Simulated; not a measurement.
**C on GdO (111)**

This session takes GdO and sets out to cut and relax a (111) slab, then find where and how strongly C adsorbs.

Computed with an electronic-structure code (DFT PBE+U, scalar-relativistic, plane waves, PAW, unless a step's input says otherwise).

1 further run of the same task is left out (set aside as unsound or not needed).

**1. Starting point**

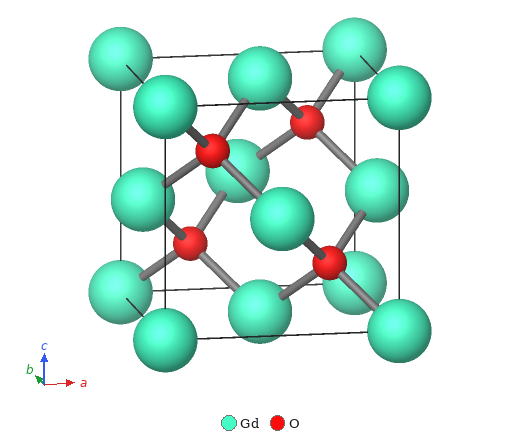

Start, viewed slightly off an axis; gadolinium teal, oxygen red. Atoms on the faces are drawn again on the opposite ones. The cell drawn here is the conventional one.

Coordinates:

```cif
data_structure
_symmetry_space_group_name_H-M 'F-43m'
_symmetry_Int_Tables_number 216
_cell_length_a 5.3973
_cell_length_b 5.3973
_cell_length_c 5.3973
_cell_angle_alpha 90.000
_cell_angle_beta 90.000
_cell_angle_gamma 90.000
_cell_volume 157.23
loop_
_atom_site_label
_atom_site_type_symbol
_atom_site_symmetry_multiplicity
_atom_site_Wyckoff_symbol
_atom_site_fract_x
_atom_site_fract_y
_atom_site_fract_z
_atom_site_occupancy
Gd1 Gd 4 a 0.00000 0.00000 0.00000 1
O1 O 4 d 0.25000 0.25000 0.75000 1
```

It is the result of an earlier relaxation at this level (volume 19.65 Å³/atom; gap on the mesh: none (metal), site moments up to 7.0 μB).

**2. A coarse run to find the state of the open shells**

File input.yaml:

```yaml
crystal:
  lattice:
    - [3.8164450472, 0.0, 0.0]
    - [-1.9082225236, 3.305138363, 0.0]
    - [1.9082225236, -1.1017127877, 3.1161143323]
  atoms:
    - { symbol: Gd, position: [0.0, 0.0, 0.0], spin: 7.72 }
    - { symbol: O, position: [0.25, 0.75, 0.25] }
basis:
  ecutwfc: 420
kpoints:
  mp_grid: { grid: [5, 5, 5] }
hamiltonian:
  xc: pbe
  hubbard: { sites: [{ species: Gd, l: f, u_eff: 6.0 }] }
scf:
  occupations: { method: gaussian, width: 0.1 }
output:
  forces: true
  stress: true
  eigenvalues: true
  hubbard: { sites: [{ species: Gd, l: f }] }
  populations: true
magnetization:
  spin_polarized: true
```

The run is started by

```sh
$ dft run input.yaml --threads 4 --pin off --max-ram 10240MiB --backend cpu --events-out ev --progress --plain --runs-dir out
```

The program printed, shortened:

```text
[...]
SCF converged after 11 iterations
Magnetization: 7.9326 μB (15.9663 up, 8.0337 down)
Absolute magnetization: 7.9357 μB (∫|ρ↑−ρ↓|, with the PAW one-centre terms)
Spin contamination: 0.0097 ħ² per cell (⟨S²⟩ above its minimum at these occupations)
Per-site moments (μB) at R_I (Å): [(7.01776663389827, 0.964047871560829), (0.01596606972240416, 0.964047871560829)]
Free energy (F): -9902.333050 eV
[...]
E sigma→0 (E₀):  -9902.330946 eV
Entropy (-TS):   -0.004208 eV (-2.104 meV/atom)
Fermi energy:    12.566354 eV
[...]
--- Forces (eV/Å), atoms counted from 1 ---
  atom   1  Gd     0.00000000     0.00000000    -0.00000000
  atom   2  O     -0.00000000    -0.00000000     0.00000000
[...]
Occupation matrices written to <dir>
--- Löwdin populations: 2 sites ---
  site symbol       q [e]    m [muB]
     0     Gd     17.2774     7.8449
     1      O      6.6300     0.0263
  spilling = 0.003861 (of n_electrons = 24.000000)
--- Occupation matrices: 1 shell (run DFT+U table (all-electron-ortho-atomic); ε = 5.63e-3) ---
  Gd0 f_4F: site group Td (-43m)
  Gd0 f_4F up     Tr n = 6.9955  λ = 0.998 0.999 0.999 0.999 1.000 1.000 1.000  [7× z3 0.14 (T1 0.43) T1(0.43)]
  Gd0 f_4F dn     Tr n = 0.0259  λ = 0.003 0.003 0.003 0.003 0.003 0.003 0.008  [7× z3 0.14 (T1 0.43) T1(0.43)]
  Tr n, λ and their labels are of the run-group-symmetrised matrices; stabiliser: 24 of 48 elements of G0×{1,Θ} (closed), max defect 6.9e-15 at τ = 1.2e-3
```

Run time: 2.9 s. Hardware: 4 threads of Intel Xeon Platinum 8259CL at 2.50GHz (Skylake/Cascade Lake), shared host; peak memory 0.43 GiB.

This run only sets the occupation of the shells, which the finer runs take over.

**3. The bulk in the cell of the plane**

input.yaml: that of step 2 with these lines changed.

```diff
@@ -11,3 +11,3 @@
 kpoints:
-  mp_grid: { grid: [5, 5, 5] }
+  mp_grid: { grid: [9, 9, 9] }
 hamiltonian:
@@ -17,2 +17,3 @@
   occupations: { method: gaussian, width: 0.1 }
+  lower_state_search: "off"
 output:
@@ -25 +26,7 @@
   spin_polarized: true
+checkpoint:
+  read: start.run
+  write: ck
+  compress: false
+  write_wavefunctions: false
+  write_every: 100000
```

The run is started by

```sh
$ dft run input.yaml --threads 4 --pin off --max-ram 10240MiB --backend cpu --events-out ev --progress --plain --runs-dir out
```

The program printed, shortened:

```text
[...]
SCF converged after 6 iterations
Magnetization: 7.9275 μB (15.9637 up, 8.0363 down)
Absolute magnetization: 7.9299 μB (∫|ρ↑−ρ↓|, with the PAW one-centre terms)
Spin contamination: 0.0096 ħ² per cell (⟨S²⟩ above its minimum at these occupations)
Per-site moments (μB) at R_I (Å): [(7.016174921839514, 0.964047871560829), (0.018878668566044258, 0.964047871560829)]
Free energy (F): -9902.337497 eV
[...]
--- Occupation matrices: 1 shell (run DFT+U table (all-electron-ortho-atomic); ε = 2.18e-3) ---
  Gd0 f_4F: site group Td (-43m)
  Gd0 f_4F up     Tr n = 6.9955  λ = 0.998 0.999 0.999 0.999 1.000 1.000 1.000  [7× z3 0.14 (T1 0.43) T1(0.43)]
  Gd0 f_4F dn     Tr n = 0.0258  λ = 0.003 0.003 0.003 0.003 0.003 0.003 0.008  [6× xz2 0.17 (T1 0.50) T1(0.50) | z3 0.56 (A1 1.00) A1(1.00)]
  Tr n, λ and their labels are of the run-group-symmetrised matrices; stabiliser: 24 of 48 elements of G0×{1,Θ} (closed), max defect 6.9e-15 at τ = 4.6e-4
```

Run time: 3.3 s. Hardware: 4 threads of Intel Xeon Platinum 8259CL at 2.50GHz (Skylake/Cascade Lake), shared host; peak memory 0.46 GiB.

start.run is the saved state of the run that this one goes on from.

Bulk reference and slab share their plane, in-plane mesh and smearing. Its energy with the smearing taken to zero: -4951.1679 eV/atom.

**4. The slab**

Planes are indexed in the bulk's conventional cell (F-43m (No. 216)), a = 5.397 Å, b = 5.397 Å, c = 5.397 Å, α = 90.00°, β = 90.00°, γ = 90.00°.

A (111) slab, 7.0 Å thick as cut, with 17 Å of vacuum; its outer planes are O (top) and Gd (bottom).

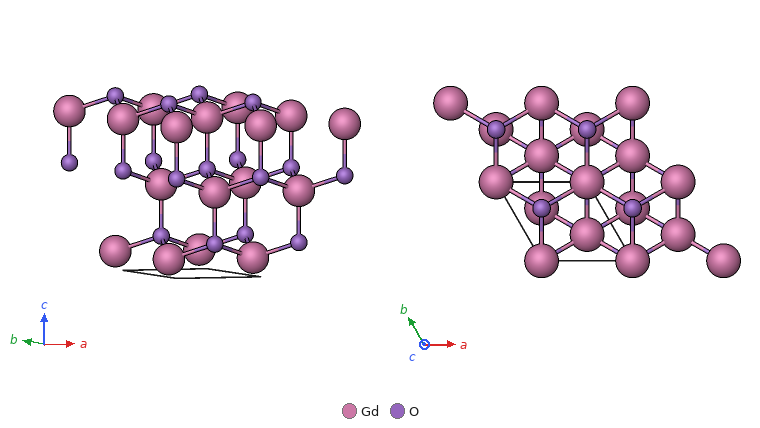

The slab as cut, seen from the side (left, normal up) and from above (right); gadolinium pink, oxygen purple. 2×2 surface cells are drawn, with atoms on the cell's edges repeated; the outline under the slab is one cell, and the vacuum is left out.

[end of part 1 of 4]
